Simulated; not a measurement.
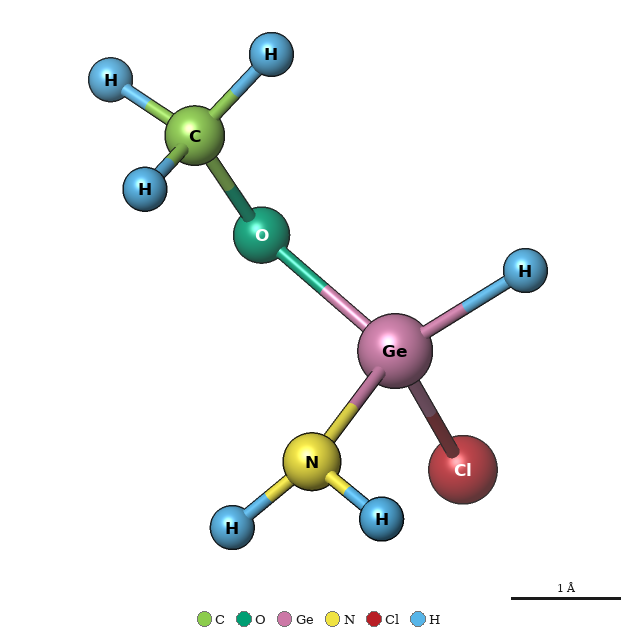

The picture shows the input geometry.

The calculation was set up as follows.

```yaml
crystal:
  periodic: [false, false, false]
  atoms:
    - {symbol: C, position_ang: [-0.841920, 0.750753, 1.401822]}
    - {symbol: O, position_ang: [-0.697721, 0.988428, 0.016332]}
    - {symbol: Ge, position_ang: [0.637536, 0.210425, -0.830066]}
    - {symbol: N, position_ang: [0.420762, -1.586233, -0.684607]}
    - {symbol: Cl, position_ang: [0.421089, 0.960373, -2.831963]}
    - {symbol: H, position_ang: [-1.755712, 1.251545, 1.727505]}
    - {symbol: H, position_ang: [-0.003084, 1.162888, 1.976966]}
    - {symbol: H, position_ang: [-0.927671, -0.317355, 1.629716]}
    - {symbol: H, position_ang: [2.015773, 0.609605, -0.290260]}
    - {symbol: H, position_ang: [-0.417859, -1.948542, -1.117319]}
    - {symbol: H, position_ang: [1.214109, -2.138988, -0.977526]}
basis:
  gaussian: {orbitals: def2-SVP}
hamiltonian: {xc: {name: revPBE}, dispersion: d4}
md: {timestep: 0.5 fs, n_steps: 20, ensemble: nvt_nose_hoover, temperature: 700, initial_velocities: maxwell_boltzmann, seed: 373}
```

It was started with:

```sh
dft run in.yaml --threads 2 --pin off --events-out ev --progress --plain --max-ram 31744MiB --backend cpu
```

Output (its end):

```
mean field -73691.42407734 eV, -2708.1098850009 hartree, gradient 2.6e-5 eV, S^2 0.000000; 1 other end points of the search recorded, 0 dependent functions left out
the calculation of the forces begins
reference -73691.42412274 eV, -2708.1098866694 hartree; 38, 38 occupied and 84, 84 virtual orbitals, 1367 factors
md step    20: t =    10.00 fs  T =   453.2 K  F+E_penalty+E_count = -73692.12064024 eV  E_kin = 0.527220 eV  conserved = -73691.59481606 eV  (28 SCF iters, 3 dispersion substeps)
Total energy: -73692.12068564 eV, -2708.1354848839 hartree
Atom 0 at    -0.818077     0.717530     1.406003 Å, force    -1.679188     0.220939     0.624165 eV/Å
Atom 1 at    -0.687993     1.046253     0.010428 Å, force    -0.568474    -0.059766     1.062661 eV/Å
Atom 2 at     0.617284     0.213011    -0.822102 Å, force     1.639217     0.099299    -0.451818 eV/Å
Atom 3 at     0.443642    -1.633606    -0.659212 Å, force    -0.164117     0.817643     0.347584 eV/Å
Atom 4 at     0.438247     0.952420    -2.841870 Å, force    -0.359622     0.004789    -0.666090 eV/Å
Atom 5 at    -1.835799     1.153993     1.790851 Å, force     1.438745    -0.546059    -0.589766 eV/Å
Atom 6 at    -0.009154     1.149307     2.036684 Å, force     0.063664     0.133691    -0.088679 eV/Å
Atom 7 at    -0.843781    -0.391465     1.614649 Å, force     0.006980     0.416600    -0.263155 eV/Å
Atom 8 at     2.042910     0.754496    -0.560544 Å, force     0.052135    -0.147446     0.549788 eV/Å
Atom 9 at    -0.324309    -1.706097    -1.314110 Å, force    -1.070858    -0.793570    -0.413516 eV/Å
Atom 10 at     1.195087    -2.111328    -1.152883 Å, force     0.641518    -0.146121    -0.111175 eV/Å
Dipole moment:     0.143388    -0.386947     0.282145 e Å
```

The calculation finished and met its thresholds.

Run time: the calculation behind this (11 atoms in its input) needed 39 s of wall time on 2 threads of AMD EPYC 7R13. The host was shared, so the time is rough. The program was a development build.
